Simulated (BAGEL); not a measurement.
# One shape, several levels: doublet C2H6AlF+

We compute a comparison of 5 runs (UHF/STO-3G, UHF/3-21G, ROHF/6-31G*, UHF/6-31G*, ROHF/def2-SVP) of doublet C2H6AlF+. 

Program for the calculation: BAGEL 1.2.2.

## (1) Starting point

C2H6AlF+ has 10 atoms, charge +1, and is taken as a doublet. SMILES of the parent species: `[CH3][Al]([CH3])[F]`. The shape is that of a PBE0-D4/def2-TZVP optimisation. That shape belongs to the parent species and isn't relaxed for this state.

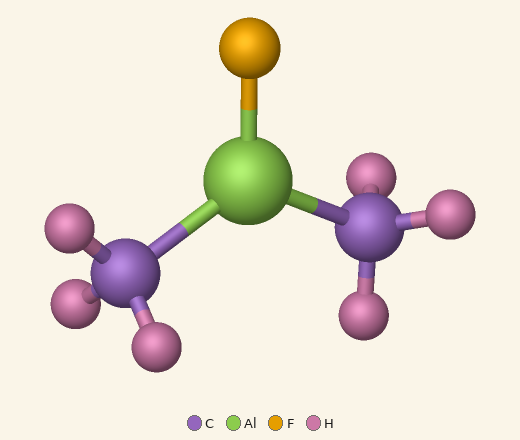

The structure, seen from a chosen angle (carbon purple, aluminium green, fluorine amber, hydrogen pink).

## (2) The energy at UHF/STO-3G (density fitting with qzvpp-jkfit) (run 1)

Contents of input.json:

```json
{ "bagel": [

{
  "title": "molecule",
  "basis": "sto-3g",
  "df_basis": "qzvpp-jkfit",
  "angstrom": true,
  "geometry": [
    { "atom": "C", "xyz": [   -0.566700,    1.412600,   -0.858500 ] },
    { "atom": "Al", "xyz": [   -0.288600,   -0.445300,   -0.364300 ] },
    { "atom": "C", "xyz": [    0.794700,   -1.093100,    1.112200 ] },
    { "atom": "F", "xyz": [   -1.047300,   -1.600600,   -1.281300 ] },
    { "atom": "H", "xyz": [   -1.184400,    1.517100,   -1.752900 ] },
    { "atom": "H", "xyz": [   -1.054000,    1.963400,   -0.046800 ] },
    { "atom": "H", "xyz": [    0.387100,    1.917300,   -1.043800 ] },
    { "atom": "H", "xyz": [    0.189400,   -1.676700,    1.813200 ] },
    { "atom": "H", "xyz": [    1.269800,   -0.283800,    1.672000 ] },
    { "atom": "H", "xyz": [    1.583200,   -1.762300,    0.753400 ] }
  ]
},
{ "title": "uhf", "charge": 1, "nopen": 1 },
{ "title": "print", "file": "orbitals.molden", "orbitals": true }

]}
```

The run is started by

```sh
$ BAGEL_NUM_THREADS=1 BAGEL input.json > input.out
```

What it wrote:

```text
* using 1 threads per process

  ===============================================================
  ===============================================================

  *** Geometry ***

  { "atom" : "C", "xyz" : [     -1.070908,      2.669427,     -1.622330 ] },
  { "atom" : "Al", "xyz" : [     -0.545375,     -0.841495,     -0.688427 ] },
  { "atom" : "C", "xyz" : [      1.501765,     -2.065660,      2.101753 ] },
  { "atom" : "F", "xyz" : [     -1.979110,     -3.024696,     -2.421306 ] },
  { "atom" : "H", "xyz" : [     -2.238192,      2.866904,     -3.312501 ] },
  { "atom" : "H", "xyz" : [     -1.991771,      3.710288,     -0.088439 ] },
  { "atom" : "H", "xyz" : [      0.731513,      3.623172,     -1.972496 ] },
  { "atom" : "H", "xyz" : [      0.357914,     -3.168504,      3.426451 ] },
  { "atom" : "H", "xyz" : [      2.399574,     -0.536304,      3.159622 ] },
  { "atom" : "H", "xyz" : [      2.991814,     -3.330264,      1.423720 ] },

  Number of auxiliary basis functions:      463

  Since a DF basis is specified, we compute 2- and 3-index integrals:
    o Being stored without compression. Storage requirement is 0.003 GB

  Number of basis functions:       30
  Number of electrons      :       40

    * METHOD: MOLECULE                             0.25

  *** Open-shell HF ***

  === Nuclear Repulsion ===
   153.3243747106

      * DIIS with orbital gradients will be used.

  === UHF iteration (sto-3g) ===
      0       -415.02540633          0.03626321           0.05
      1       -415.12510570          0.02198258           0.05
      2       -415.15251146          0.00912600           0.05
      3       -415.15928842          0.00094317           0.05
      4       -415.15993665          0.00031865           0.05
      5       -415.16008864          0.00019864           0.05
[... 17 lines of this table left out ...]
     23       -415.16025822          0.00000001           0.05
     24       -415.16025822          0.00000001           0.05
    * SCF iteration converged.

    * S^2 (UHF) is 0.8143

    * Permanent dipole moment:
           (   -0.549561,    -0.806542,    -0.666605) a.u.

    * METHOD: UHF                                  1.31

    * METHOD: PRINT                                0.00

  ===============================================================
```

It took 1.7 s on 1 thread of Arm Neoverse N1, shared host; peak memory 0.081 GiB.

## (3) A single-point energy at UHF/3-21G (density fitting with qzvpp-jkfit) (run 2)

Contents of calc.json:

```json
{ "bagel": [

{
  "title": "molecule",
  "basis": "3-21g",
  "df_basis": "qzvpp-jkfit",
  "angstrom": true,
  "geometry": [
    { "atom": "C", "xyz": [   -0.566700,    1.412600,   -0.858500 ] },
    { "atom": "Al", "xyz": [   -0.288600,   -0.445300,   -0.364300 ] },
    { "atom": "C", "xyz": [    0.794700,   -1.093100,    1.112200 ] },
    { "atom": "F", "xyz": [   -1.047300,   -1.600600,   -1.281300 ] },
    { "atom": "H", "xyz": [   -1.184400,    1.517100,   -1.752900 ] },
    { "atom": "H", "xyz": [   -1.054000,    1.963400,   -0.046800 ] },
    { "atom": "H", "xyz": [    0.387100,    1.917300,   -1.043800 ] },
    { "atom": "H", "xyz": [    0.189400,   -1.676700,    1.813200 ] },
    { "atom": "H", "xyz": [    1.269800,   -0.283800,    1.672000 ] },
    { "atom": "H", "xyz": [    1.583200,   -1.762300,    0.753400 ] }
  ]
},
{
  "title": "uhf",
  "charge": 1,
  "nopen": 1
},
{
  "title": "print",
  "file": "orbitals.molden",
  "orbitals": true
}

]}
```

The run is started by

```sh
$ BAGEL_NUM_THREADS=1 BAGEL calc.json > calc.out
```

What it wrote:

```text
* using 1 threads per process

  ===============================================================
  ===============================================================

  *** Geometry ***

  { "atom" : "C", "xyz" : [     -1.070908,      2.669427,     -1.622330 ] },
  { "atom" : "Al", "xyz" : [     -0.545375,     -0.841495,     -0.688427 ] },
  { "atom" : "C", "xyz" : [      1.501765,     -2.065660,      2.101753 ] },
  { "atom" : "F", "xyz" : [     -1.979110,     -3.024696,     -2.421306 ] },
  { "atom" : "H", "xyz" : [     -2.238192,      2.866904,     -3.312501 ] },
  { "atom" : "H", "xyz" : [     -1.991771,      3.710288,     -0.088439 ] },
  { "atom" : "H", "xyz" : [      0.731513,      3.623172,     -1.972496 ] },
  { "atom" : "H", "xyz" : [      0.357914,     -3.168504,      3.426451 ] },
  { "atom" : "H", "xyz" : [      2.399574,     -0.536304,      3.159622 ] },
  { "atom" : "H", "xyz" : [      2.991814,     -3.330264,      1.423720 ] },

  Number of auxiliary basis functions:      463

  Since a DF basis is specified, we compute 2- and 3-index integrals:
    o Being stored without compression. Storage requirement is 0.010 GB

  Number of basis functions:       52
  Number of electrons      :       40

    * METHOD: MOLECULE                             0.25

  *** Open-shell HF ***

  === Nuclear Repulsion ===
   153.3243747106

      * DIIS with orbital gradients will be used.

  === UHF iteration (3-21g) ===
      0       -417.89097993          0.04683621           0.09
      1       -417.99291389          0.02988332           0.09
      2       -418.02026782          0.01868636           0.09
      3       -418.03668124          0.00090535           0.09
      4       -418.03722679          0.00031078           0.09
      5       -418.03734739          0.00016620           0.09
[... 14 lines of this table left out ...]
     20       -418.03741550          0.00000001           0.09
     21       -418.03741550          0.00000001           0.09
    * SCF iteration converged.

    * S^2 (UHF) is 0.8130

    * Permanent dipole moment:
           (   -0.925806,    -1.378151,    -1.125140) a.u.

    * METHOD: UHF                                  2.11

    * METHOD: PRINT                                0.01

  ===============================================================
```

Run time: 2.5 s. Hardware: 1 thread of Arm Neoverse N1, shared host; peak memory 0.081 GiB.

Runs 3 to 4 aren't shown in full; the table further down has their settings and results.

## (4) A single-point energy at ROHF/def2-SVP (density fitting with qzvpp-jkfit) (run 5)

Edit input.json of step 2 so:

```diff
@@ -4,3 +4,3 @@
   "title": "molecule",
-  "basis": "sto-3g",
+  "basis": "svp",
   "df_basis": "qzvpp-jkfit",
@@ -20,3 +20,3 @@
 },
-{ "title": "uhf", "charge": 1, "nopen": 1 },
+{ "title": "rohf", "charge": 1, "nopen": 1 },
 { "title": "print", "file": "orbitals.molden", "orbitals": true }
```

The run is started by

```sh
$ BAGEL_NUM_THREADS=1 BAGEL input.json > input.out
```

What it wrote:

```text
* using 1 threads per process

  ===============================================================
  ===============================================================

  *** Geometry ***

  { "atom" : "C", "xyz" : [     -1.070908,      2.669427,     -1.622330 ] },
  { "atom" : "Al", "xyz" : [     -0.545375,     -0.841495,     -0.688427 ] },
  { "atom" : "C", "xyz" : [      1.501765,     -2.065660,      2.101753 ] },
  { "atom" : "F", "xyz" : [     -1.979110,     -3.024696,     -2.421306 ] },
  { "atom" : "H", "xyz" : [     -2.238192,      2.866904,     -3.312501 ] },
  { "atom" : "H", "xyz" : [     -1.991771,      3.710288,     -0.088439 ] },
  { "atom" : "H", "xyz" : [      0.731513,      3.623172,     -1.972496 ] },
  { "atom" : "H", "xyz" : [      0.357914,     -3.168504,      3.426451 ] },
  { "atom" : "H", "xyz" : [      2.399574,     -0.536304,      3.159622 ] },
  { "atom" : "H", "xyz" : [      2.991814,     -3.330264,      1.423720 ] },

  Number of auxiliary basis functions:      463

  Since a DF basis is specified, we compute 2- and 3-index integrals:
    o Being stored without compression. Storage requirement is 0.030 GB

  Number of basis functions:       90
  Number of electrons      :       40

    * METHOD: MOLECULE                             0.35

  *** Open-shell HF ***

  === Nuclear Repulsion ===
   153.3243747106

      * DIIS with orbital gradients will be used.

  === ROHF iteration (svp) ===
      0       -419.90082121          0.03241260           0.17
      1       -420.02993938          0.02073317           0.18
      2       -420.06711628          0.01306773           0.18
      3       -420.09335514          0.00088513           0.18
      4       -420.09353887          0.00029695           0.18
      5       -420.09355019          0.00005709           0.18
[... 26 lines of this table left out ...]
     32       -420.09355596          0.00000002           0.18
     33       -420.09355596          0.00000001           0.18
    * SCF iteration converged.

    * S^2 (ROHF) is 0.7500

    * Permanent dipole moment:
           (   -0.924984,    -1.410162,    -1.120596) a.u.

    * METHOD: ROHF                                 6.26

    * METHOD: PRINT                                0.03

  ===============================================================
```

Wall time 6.9 s (1 thread of Arm Neoverse N1, shared host); peak memory 0.12 GiB.

## (5) Overview of the runs

```csv
run,level,energy (Eh),⟨S²⟩,wall time
1,UHF/STO-3G (density fitting with qzvpp-jkfit),-415.160258,0.814,1.7 s
2,UHF/3-21G (density fitting with qzvpp-jkfit),-418.037416,0.813,2.5 s
3,"ROHF/6-31G* (density fitting with qzvpp-jkfit, spherical functions)",-420.292428,0.750,4.2 s
4,"UHF/6-31G* (density fitting with qzvpp-jkfit, spherical functions)",-420.305900,0.823,3.9 s
5,ROHF/def2-SVP (density fitting with qzvpp-jkfit),-420.093556,0.750,6.9 s
```

## (6) What came out

| quantity | value |
| --- | --- |
| run 5: total energy | -420.09356 Eh |
| run 5: ⟨S²⟩ | 0.750 |

**Reading.** In run 1 the basis is minimal, so the values are rough. All runs together took 19 s, the longest 6.9 s.
